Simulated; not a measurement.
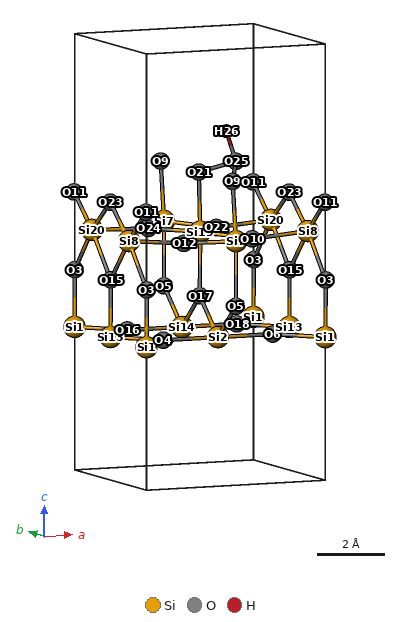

Figure 1. The starting structure (ball-and-stick view of the cell of the calculation, with the vacuum cut short, seen slightly off an axis; atoms are numbered from 1 in the order of the input). An atom can appear more than once, as a periodic image.

## Run report: Si8HO17, molecular dynamics (part 1 of 2)

System: Si8HO17 (slab, 26 atoms in the cell).
Method: DFT PBE-D3(BJ), scalar-relativistic, plane waves, PAW, PAW set soft_1, spin-polarised.

The structure derives from an entry of the Crystallography Open Database. The input holds or restrains some coordinates. It belongs to a series of runs on one base structure; here: dynamics from the start. Figures and captions count atoms from 1; the log counts them from 0 in places.

Input file
```yaml
crystal:
  lattice:
    - [5.892604, 0.0, 0.0]
    - [0.0, 5.329, 0.0]
    - [0.0, 0.0, 16.750028]
  atoms:
    - { symbol: Si, position: [0.0, 0.0, 0.0597014] }
    - { symbol: Si, position: [0.5, 0.25, 0.0597014] }
    - { symbol: O, position: [0.00127449, -0.0014042, 0.16333196] }
    - { symbol: O, position: [0.1939, 0.25, 0.0597014] }
    - { symbol: O, position: [0.49935809, -0.00133005, 0.12492144] }
    - { symbol: O, position: [0.8061, 0.25, 0.0597014] }
    - { symbol: Si, position: [0.50075203, 0.00136718, 0.24246321] }
    - { symbol: Si, position: [0.00247023, 0.2499706, 0.2427035] }
    - { symbol: O, position: [0.48767346, 0.01541581, 0.35056649] }
    - { symbol: O, position: [0.69121568, 0.24986675, 0.2342336] }
    - { symbol: O, position: [0.9978073, 0.00185949, 0.30410688] }
    - { symbol: O, position: [0.30842802, 0.2498906, 0.23294025] }
    - { symbol: Si, position: [0.0, 0.5, 0.0597014] }
    - { symbol: Si, position: [0.5, 0.75, 0.0597014] }
    - { symbol: O, position: [0.00125607, 0.50138103, 0.16332511] }
    - { symbol: O, position: [0.1939, 0.75, 0.0597014] }
    - { symbol: O, position: [0.49934511, 0.50138968, 0.12521142] }
    - { symbol: O, position: [0.8061, 0.75, 0.0597014] }
    - { symbol: Si, position: [0.50081616, 0.49862261, 0.24152337] }
    - { symbol: Si, position: [-0.00263409, 0.75004508, 0.24467821] }
    - { symbol: O, position: [0.4871715, 0.48433487, 0.35025136] }
    - { symbol: O, position: [0.69048561, 0.75008347, 0.23641836] }
    - { symbol: O, position: [0.9977681, 0.4981564, 0.30406894] }
    - { symbol: O, position: [0.31149779, 0.7500229, 0.24148451] }
    - { symbol: O, position: [0.6009849, 0.25205754, 0.37619168] }
    - { symbol: H, position: [0.54721684, 0.25090342, 0.43192448] }
magnetization:
  spin_polarized: true
basis:
  ecutwfc: 420.0
kpoints:
  mp_grid: { grid: [2, 2, 1] }
hamiltonian:
  xc: pbe
  dispersion: d3bj
  pseudopotentials: { kind: paw, paw: { folder: soft_1 } }
scf:
  occupations: { method: fermi_dirac, width: 0.02 }
  lower_state_search: "off"
md:
  timestep: 0.75
  n_steps: 260
  ensemble: nvt_nose_hoover
  temperature: 700.0
  initial_velocities: maxwell_boltzmann
  seed: 527466
  nose_hoover: { tau: 50.0, chain_length: 5 }
  constraints: [{ sites: [0, 1, 3, 5, 12, 13, 15, 17] }]
```

Run on 2 threads of Arm Neoverse V2, 24 GiB of memory available, shared host.

Launched with:
```bash
dft run input.yaml --threads 2 --pin off --max-ram 5120MiB --backend cpu --events-out ev --progress --plain --runs-dir out
```

What the program printed
```
Warning: md: disabling space-group detection — thermal motion breaks the input geometry's symmetry, so no spatial operation reduces the k-mesh or symmetrises the density; time reversal is kept, so that k and −k are solved as one point where they differ and the mesh holds both, and exact exchange and, on two spinor components, a DFT+U term hold to it where the run has them: on two components no moment then forms, and a state that bears one, which a typed moment (crystal.atoms[].spin; refused beside efield: under a hybrid functional) reaches, can lie lower, under hf by electronvolts; crystal.symmetry.detect: false (a key that needs symmetry detection or time reversal refuses this as the deck is read) with time_reversal: false beside it drops time reversal too
Engine: dft, aarch64-unknown-linux-gnu
Pseudopotentials: kind: paw
Pseudopotential: Si, paw, valence charge 4, recommended cutoff 420 eV (normal), [file]
Pseudopotential: O, paw, valence charge 6, recommended cutoff 420 eV (normal), [file]
Pseudopotential: H, paw, valence charge 1, recommended cutoff 420 eV (normal), [file]
Functional definition: PBE
  parameter kappa = 0.804
  parameter beta = 0.06672455060314922
  exchange = pbe_x(kappa = kappa, mu = beta*pi^2/3)
  correlation = pbe_c(beta = beta)
Crystal: 26 atoms, lattice volume = 525.979 Å³
Basis set: ecut = 420 eV, 10281 PW (Γ), exchange–correlation on 80×72×240 points (8 copies of the dense FFT grid, shifted against one another)
Bands: 94, of which v1, the nominal top of the filled ones, is band 68 counted from 1 (67 counted from 0)
Symmetry: 1 space group operations
k-points: 4
Non-local potential: Si, projectors of the file, l = 0: 2, l = 1: 2, l = 2: 1
Non-local potential: O, projectors of the file, l = 0: 2, l = 1: 2, l = 2: 1
Non-local potential: H, projectors of the file, l = 0: 2, l = 1: 1
PAW form: soft (Blöchl's): semilocal exchange-correlation on the pseudo side does not see the compensation charge
PAW one-centre angular grid: Si, 110 points (default); XC on 64 Gauss nodes
PAW one-centre angular grid: O, 110 points (default); XC on 64 Gauss nodes
PAW one-centre angular grid: H, 110 points (default); XC on 64 Gauss nodes
Initial density: superposition of atomic densities (neutral atoms: chi_scale 0, normalization atom)
Initial wavefunctions: pseudopotential atomic-orbital guess
Functional: x = pbe(κ = 0.804, μ = 0.2195149727645171), c = pbe(β = 0.06672455060314922)
SCF iter   1: F=—  HF=-14778.997112 eV  |F-HF|=—  |Δ(HF+E_count)|=         —  Δρ=6.15e-2 (↑6.15e-2 ↓6.15e-2)  dr2=7.26e1  dr2_m=0.00e0  M=0.000 μB ∫|m|=0.000 μB  β_m=0.30  ethr=3.10e-3  ⟨swp⟩=8.8  Hψ=2104  notcnv=0  defer=30
preconditioner: auto → Resta (q_TF=auto, 2.175 Å⁻¹)  ε∞=2.1  [insulator: Δε(μ)=1.237 eV  Ē_g=17.981 eV  σ=0.020 eV  W_gap=1.00  n_scr=84 (ndim 8)  ℏωp=18.8 eV  f_vac=0.517  D(μ)=0.00/eV (n_scr^D=0)  ε∞_Penn≈2.1  vacuum switching on, ρ_ref=2.3e-2 e/Å³]
spin=Collinear: Resta preconditioning applied to the charge; magnetization (m = ρ↑ − ρ↓) channel mixes plain (no charge-response kernel on spin).
SCF iter   2: F=—  HF=-14760.506687 eV  |F-HF|=—  |Δ(HF+E_count)|=    1.85e1  Δρ=2.59e-2 (↑2.59e-2 ↓2.59e-2)  dr2=1.23e1  dr2_m=0.00e0  M=0.000 μB ∫|m|=0.000 μB  β_m=0.39  ethr=3.10e-3  ⟨swp⟩=3.5  Hψ=923  notcnv=0  defer=86
SCF iter   3: F=—  HF=-14757.588531 eV  |F-HF|=—  |Δ(HF+E_count)|=    2.92e0  Δρ=1.19e-2 (↑1.19e-2 ↓1.19e-2)  dr2=1.27e0  dr2_m=0.00e0  M=0.000 μB ∫|m|=0.000 μB  β_m=0.50  ethr=3.10e-3  ⟨swp⟩=3.0  Hψ=703  notcnv=0  defer=88
SCF iter   4: F=—  HF=-14752.993276 eV  |F-HF|=—  |Δ(HF+E_count)|=    4.60e0  Δρ=2.52e-2 (↑2.40e-2 ↓2.52e-2)  dr2=1.34e1  dr2_m=1.66e0  M=5.502 μB ∫|m|=5.503 μB  ethr=9.42e-4  ⟨swp⟩=3.2  Hψ=670  notcnv=0  defer=85
Mixer restart at iter 4: flushing history
SCF iter   5: F=—  HF=-14756.336119 eV  |F-HF|=—  |Δ(HF+E_count)|=         —  Δρ=1.50e-2 (↑1.43e-2 ↓1.50e-2)  dr2=3.43e0  dr2_m=6.33e-1  M=2.502 μB ∫|m|=2.802 μB  β_m=0.50  ethr=9.42e-4  ⟨swp⟩=5.0  Hψ=1911  notcnv=0  defer=129
SCF iter   6: F=—  HF=-14756.676500 eV  |F-HF|=—  |Δ(HF+E_count)|=   3.40e-1  Δρ=1.57e-2 (↑1.57e-2 ↓1.27e-2)  dr2=1.90e0  dr2_m=7.93e-1  M=0.018 μB ∫|m|=0.736 μB  β_m=0.44  ethr=9.42e-4  ⟨swp⟩=3.8  Hψ=1427  notcnv=0  defer=150
SCF iter   7: F=—  HF=-14756.825967 eV  |F-HF|=—  |Δ(HF+E_count)|=   1.49e-1  Δρ=8.96e-3 (↑8.96e-3 ↓7.69e-3)  dr2=1.71e-1  dr2_m=3.06e-1  M=0.495 μB ∫|m|=0.832 μB  β_m=0.48  ethr=9.42e-4  ⟨swp⟩=3.4  Hψ=1058  notcnv=0  defer=161
SCF iter   8: F=—  HF=-14757.340557 eV  |F-HF|=—  |Δ(HF+E_count)|=   5.15e-1  Δρ=4.52e-3 (↑4.52e-3 ↓4.44e-3)  dr2=1.49e-1  dr2_m=6.10e-2  M=0.212 μB ∫|m|=0.401 μB  β_m=0.55  ethr=1.27e-4  ⟨swp⟩=4.6  Hψ=1611  notcnv=0  defer=164
SCF iter   9: F=—  HF=-14757.443135 eV  |F-HF|=—  |Δ(HF+E_count)|=   1.03e-1  Δρ=1.74e-3 (↑1.74e-3 ↓1.61e-3)  dr2=2.97e-2  dr2_m=7.32e-3  M=0.005 μB ∫|m|=0.140 μB  β_m=0.62  ethr=1.10e-4  ⟨swp⟩=3.9  Hψ=1381  notcnv=0  defer=157
SCF iter  10: F=—  HF=-14757.456623 eV  |F-HF|=—  |Δ(HF+E_count)|=   1.35e-2  Δρ=7.20e-4 (↑7.09e-4 ↓7.20e-4)  dr2=5.48e-3  dr2_m=1.08e-3  M=0.002 μB ∫|m|=0.064 μB  β_m=0.63  ethr=2.20e-5  ⟨swp⟩=3.6  Hψ=1220  notcnv=0  defer=163
Mixer restart at iter 10: flushing history
SCF iter  11: F=—  HF=-14757.459821 eV  |F-HF|=—  |Δ(HF+E_count)|=         —  Δρ=1.84e-4 (↑1.84e-4 ↓1.84e-4)  dr2=9.46e-4  dr2_m=0.00e0  M=0.000 μB ∫|m|=0.000 μB  β_m=0.63  ethr=4.06e-6  ⟨swp⟩=6.5  Hψ=1217  notcnv=0  defer=79
SCF iter  12: F=—  HF=-14757.459737 eV  |F-HF|=—  |Δ(HF+E_count)|=   8.39e-5  Δρ=1.53e-4 (↑1.53e-4 ↓1.53e-4)  dr2=4.07e-4  dr2_m=0.00e0  M=0.000 μB ∫|m|=0.000 μB  β_m=0.55  ethr=7.01e-7  ⟨swp⟩=2.2  Hψ=689  notcnv=0  defer=80
SCF iter  13: F=—  HF=-14757.459673 eV  |F-HF|=—  |Δ(HF+E_count)|=   6.43e-5  Δρ=6.00e-5 (↑6.00e-5 ↓6.00e-5)  dr2=6.93e-5  dr2_m=0.00e0  M=0.000 μB ∫|m|=0.000 μB  β_m=0.56  ethr=3.02e-7  ⟨swp⟩=2.0  Hψ=560  notcnv=0  defer=80
SCF iter  14: F=—  HF=-14757.460011 eV  |F-HF|=—  |Δ(HF+E_count)|=   3.39e-4  Δρ=2.75e-5 (↑2.75e-5 ↓2.75e-5)  dr2=1.54e-5  dr2_m=0.00e0  M=0.000 μB ∫|m|=0.000 μB  β_m=0.51  ethr=5.14e-8  ⟨swp⟩=2.0  Hψ=560  notcnv=0  defer=80
SCF iter  15: F=—  HF=-14757.460011 eV  |F-HF|=—  |Δ(HF+E_count)|=   2.03e-7  Δρ=6.24e-6 (↑6.24e-6 ↓6.24e-6)  dr2=6.38e-7  dr2_m=0.00e0  M=0.000 μB ∫|m|=0.000 μB  β_m=0.54  ethr=1.14e-8  ⟨swp⟩=2.0  Hψ=530  notcnv=0  defer=80
SCF iter  16: F=-14757.460012 eV  HF=-14757.460012 eV  |F-HF|=5.07e-9  |Δ(HF+E_count)|=   4.51e-7  Δρ=2.44e-6 (↑2.44e-6 ↓2.44e-6)  dr2=8.95e-8  dr2_m=0.00e0  M=0.000 μB ∫|m|=0.000 μB  ethr=7.41e-11  ⟨swp⟩=3.2  Hψ=1425  notcnv=0
SCF 1 converged in 16 iterations: F = -14757.460012 eV  dr2 = 8.95e-8
  greatest PAW one-centre occupation: 0.878 electrons in one spin orbital (limit 2), on the O atom at site 8 (counted from 0), in its partial waves of l = 0
md step     0: t =     0.00 fs  T =   700.0 K  F+E_penalty+E_count = -14757.46001159 eV  E_kin = 1.628676 eV  conserved = -14755.83133560 eV  (16 SCF iters)
Initial density: handed on by an earlier stage of this run
Initial wavefunctions: those handed on with the density
iter 1 solved again at ethr=1.10e-5 eV; its pass at ethr=3.10e-3 eV (dr2=1.49e-2 eV) is discarded
SCF iter   1: F=—  HF=-14757.433548 eV  |F-HF|=—  |Δ(HF+E_count)|=         —  Δρ=1.17e-3 (↑1.17e-3 ↓1.17e-3)  dr2=1.54e-2  dr2_m=0.00e0  M=0.000 μB ∫|m|=0.000 μB  β_m=0.30  ethr=1.10e-5  ⟨swp⟩=6.8  Hψ=1857  notcnv=0  defer=1
preconditioner: auto → Resta (q_TF=auto, 2.175 Å⁻¹)  ε∞=2.5  [insulator: Δε(μ)=0.294 eV  Ē_g=15.477 eV  σ=0.020 eV  W_gap=1.00  n_scr=84 (ndim 8)  ℏωp=18.8 eV  f_vac=0.535  D(μ)=0.04/eV (n_scr^D=0)  ε∞_Penn≈2.5  vacuum switching on, ρ_ref=1.7e-2 e/Å³]
spin=Collinear: Resta preconditioning applied to the charge; magnetization (m = ρ↑ − ρ↓) channel mixes plain (no charge-response kernel on spin).
SCF iter   2: F=—  HF=-14757.431873 eV  |F-HF|=—  |Δ(HF+E_count)|=   1.68e-3  Δρ=7.07e-4 (↑7.07e-4 ↓7.07e-4)  dr2=4.18e-3  dr2_m=0.00e0  M=0.000 μB ∫|m|=0.000 μB  β_m=0.40  ethr=1.10e-5  ⟨swp⟩=3.0  Hψ=790  notcnv=0
SCF iter   3: F=—  HF=-14757.431920 eV  |F-HF|=—  |Δ(HF+E_count)|=   4.68e-5  Δρ=3.37e-4 (↑3.37e-4 ↓3.37e-4)  dr2=9.93e-4  dr2_m=0.00e0  M=0.000 μB ∫|m|=0.000 μB  β_m=0.47  ethr=3.10e-6  ⟨swp⟩=3.2  Hψ=706  notcnv=0
SCF iter   4: F=—  HF=-14757.432039 eV  |F-HF|=—  |Δ(HF+E_count)|=   1.19e-4  Δρ=6.26e-5 (↑6.26e-5 ↓6.26e-5)  dr2=4.14e-5  dr2_m=0.00e0  M=0.000 μB ∫|m|=0.000 μB  β_m=0.56  ethr=7.36e-7  ⟨swp⟩=2.8  Hψ=752  notcnv=0
SCF iter   5: F=—  HF=-14757.431990 eV  |F-HF|=—  |Δ(HF+E_count)|=   4.83e-5  Δρ=2.07e-5 (↑2.07e-5 ↓2.07e-5)  dr2=6.41e-6  dr2_m=0.00e0  M=0.000 μB ∫|m|=0.000 μB  β_m=0.57  ethr=3.07e-8  ⟨swp⟩=2.0  Hψ=667  notcnv=0
[...]
md step     1: t =     0.75 fs  T =   688.5 K  F+E_penalty+E_count = -14757.43199096 eV  E_kin = 1.601972 eV  conserved = -14755.83002056 eV  (8 SCF iters, 3 dispersion substeps)
[... from here on the SCF iterations and repeated set-up lines of each step are left out, up to the last step ...]
md step     2: t =     1.50 fs  T =   662.1 K  F+E_penalty+E_count = -14757.36788029 eV  E_kin = 1.540447 eV  conserved = -14755.82744979 eV  (8 SCF iters, 3 dispersion substeps)
md step     3: t =     2.25 fs  T =   634.6 K  F+E_penalty+E_count = -14757.30335146 eV  E_kin = 1.476571 eV  conserved = -14755.82684808 eV  (8 SCF iters, 3 dispersion substeps)
md step     4: t =     3.00 fs  T =   609.7 K  F+E_penalty+E_count = -14757.24709891 eV  E_kin = 1.418612 eV  conserved = -14755.82866310 eV  (7 SCF iters, 3 dispersion substeps)
md step     5: t =     3.75 fs  T =   578.2 K  F+E_penalty+E_count = -14757.17468231 eV  E_kin = 1.345187 eV  conserved = -14755.82985688 eV  (8 SCF iters, 3 dispersion substeps)
md step     6: t =     4.50 fs  T =   533.0 K  F+E_penalty+E_count = -14757.06865534 eV  E_kin = 1.240219 eV  conserved = -14755.82907400 eV  (8 SCF iters, 3 dispersion substeps)
md step     7: t =     5.25 fs  T =   478.5 K  F+E_penalty+E_count = -14756.93965163 eV  E_kin = 1.113283 eV  conserved = -14755.82738389 eV  (7 SCF iters, 3 dispersion substeps)
md step     8: t =     6.00 fs  T =   424.9 K  F+E_penalty+E_count = -14756.81304324 eV  E_kin = 0.988532 eV  conserved = -14755.82601295 eV  (7 SCF iters, 3 dispersion substeps)
md step     9: t =     6.75 fs  T =   381.2 K  F+E_penalty+E_count = -14756.71029019 eV  E_kin = 0.886881 eV  conserved = -14755.82551091 eV  (7 SCF iters, 3 dispersion substeps)
md step    10: t =     7.50 fs  T =   350.8 K  F+E_penalty+E_count = -14756.63936153 eV  E_kin = 0.816175 eV  conserved = -14755.82600825 eV  (7 SCF iters, 3 dispersion substeps)
md step    11: t =     8.25 fs  T =   330.4 K  F+E_penalty+E_count = -14756.59237401 eV  E_kin = 0.768699 eV  conserved = -14755.82734668 eV  (7 SCF iters, 3 dispersion substeps)
md step    12: t =     9.00 fs  T =   311.6 K  F+E_penalty+E_count = -14756.54905417 eV  E_kin = 0.724970 eV  conserved = -14755.82873562 eV  (7 SCF iters, 3 dispersion substeps)
md step    13: t =     9.75 fs  T =   286.9 K  F+E_penalty+E_count = -14756.49035217 eV  E_kin = 0.667518 eV  conserved = -14755.82857565 eV  (7 SCF iters, 3 dispersion substeps)
md step    14: t =    10.50 fs  T =   259.0 K  F+E_penalty+E_count = -14756.42189954 eV  E_kin = 0.602684 eV  conserved = -14755.82612283 eV  (7 SCF iters, 3 dispersion substeps)
md step    15: t =    11.25 fs  T =   242.8 K  F+E_penalty+E_count = -14756.38089988 eV  E_kin = 0.564884 eV  conserved = -14755.82416355 eV  (7 SCF iters, 3 dispersion substeps)
md step    16: t =    12.00 fs  T =   248.7 K  F+E_penalty+E_count = -14756.39487110 eV  E_kin = 0.578603 eV  conserved = -14755.82580471 eV  (7 SCF iters, 3 dispersion substeps)
md step    17: t =    12.75 fs  T =   267.8 K  F+E_penalty+E_count = -14756.44059219 eV  E_kin = 0.623046 eV  conserved = -14755.82872092 eV  (7 SCF iters, 3 dispersion substeps)
md step    18: t =    13.50 fs  T =   283.0 K  F+E_penalty+E_count = -14756.47489008 eV  E_kin = 0.658518 eV  conserved = -14755.82947897 eV  (7 SCF iters, 3 dispersion substeps)
md step    19: t =    14.25 fs  T =   288.3 K  F+E_penalty+E_count = -14756.48368506 eV  E_kin = 0.670715 eV  conserved = -14755.82826613 eV  (7 SCF iters, 3 dispersion substeps)
md step    20: t =    15.00 fs  T =   289.8 K  F+E_penalty+E_count = -14756.48334510 eV  E_kin = 0.674285 eV  conserved = -14755.82675771 eV  (7 SCF iters, 3 dispersion substeps)
md step    21: t =    15.75 fs  T =   297.1 K  F+E_penalty+E_count = -14756.49685540 eV  E_kin = 0.691229 eV  conserved = -14755.82595319 eV  (7 SCF iters, 3 dispersion substeps)
md step    22: t =    16.50 fs  T =   315.6 K  F+E_penalty+E_count = -14756.53714322 eV  E_kin = 0.734275 eV  conserved = -14755.82613403 eV  (7 SCF iters, 3 dispersion substeps)
md step    23: t =    17.25 fs  T =   344.2 K  F+E_penalty+E_count = -14756.60141779 eV  E_kin = 0.800772 eV  conserved = -14755.82727909 eV  (8 SCF iters, 3 dispersion substeps)
md step    24: t =    18.00 fs  T =   375.2 K  F+E_penalty+E_count = -14756.67146629 eV  E_kin = 0.872943 eV  conserved = -14755.82903381 eV  (8 SCF iters, 3 dispersion substeps)
md step    25: t =    18.75 fs  T =   397.5 K  F+E_penalty+E_count = -14756.72018512 eV  E_kin = 0.924742 eV  conserved = -14755.83032110 eV  (8 SCF iters, 3 dispersion substeps)
md step    26: t =    19.50 fs  T =   403.5 K  F+E_penalty+E_count = -14756.72885582 eV  E_kin = 0.938867 eV  conserved = -14755.82959374 eV  (8 SCF iters, 3 dispersion substeps)
md step    27: t =    20.25 fs  T =   398.1 K  F+E_penalty+E_count = -14756.70882570 eV  E_kin = 0.926327 eV  conserved = -14755.82703023 eV  (8 SCF iters, 3 dispersion substeps)
md step    28: t =    21.00 fs  T =   395.3 K  F+E_penalty+E_count = -14756.69615895 eV  E_kin = 0.919841 eV  conserved = -14755.82592202 eV  (8 SCF iters, 3 dispersion substeps)
md step    29: t =    21.75 fs  T =   401.1 K  F+E_penalty+E_count = -14756.70618744 eV  E_kin = 0.933227 eV  conserved = -14755.82785542 eV  (7 SCF iters, 3 dispersion substeps)
md step    30: t =    22.50 fs  T =   405.3 K  F+E_penalty+E_count = -14756.71242702 eV  E_kin = 0.943079 eV  conserved = -14755.82979677 eV  (8 SCF iters, 3 dispersion substeps)
md step    31: t =    23.25 fs  T =   396.6 K  F+E_penalty+E_count = -14756.68610813 eV  E_kin = 0.922731 eV  conserved = -14755.82954198 eV  (8 SCF iters, 3 dispersion substeps)
md step    32: t =    24.00 fs  T =   375.1 K  F+E_penalty+E_count = -14756.62891691 eV  E_kin = 0.872837 eV  conserved = -14755.82793577 eV  (8 SCF iters, 3 dispersion substeps)
md step    33: t =    24.75 fs  T =   350.3 K  F+E_penalty+E_count = -14756.56396564 eV  E_kin = 0.814930 eV  conserved = -14755.82643057 eV  (7 SCF iters, 3 dispersion substeps)
md step    34: t =    25.50 fs  T =   331.6 K  F+E_penalty+E_count = -14756.51440284 eV  E_kin = 0.771439 eV  conserved = -14755.82575329 eV  (7 SCF iters, 3 dispersion substeps)
md step    35: t =    26.25 fs  T =   323.7 K  F+E_penalty+E_count = -14756.49099689 eV  E_kin = 0.753079 eV  conserved = -14755.82608011 eV  (7 SCF iters, 3 dispersion substeps)
md step    36: t =    27.00 fs  T =   324.5 K  F+E_penalty+E_count = -14756.48859028 eV  E_kin = 0.754960 eV  conserved = -14755.82729700 eV  (7 SCF iters, 3 dispersion substeps)
md step    37: t =    27.75 fs  T =   326.2 K  F+E_penalty+E_count = -14756.48836150 eV  E_kin = 0.758932 eV  conserved = -14755.82880757 eV  (7 SCF iters, 3 dispersion substeps)
md step    38: t =    28.50 fs  T =   319.9 K  F+E_penalty+E_count = -14756.46840151 eV  E_kin = 0.744415 eV  conserved = -14755.82921877 eV  (7 SCF iters, 3 dispersion substeps)
```

Timing: the PBE-D3(BJ) dynamics run behind this (26 atoms in its input) took 25 min of wall time on 2 threads of Arm Neoverse V2. The machine was shared with other jobs. The program was a development build.
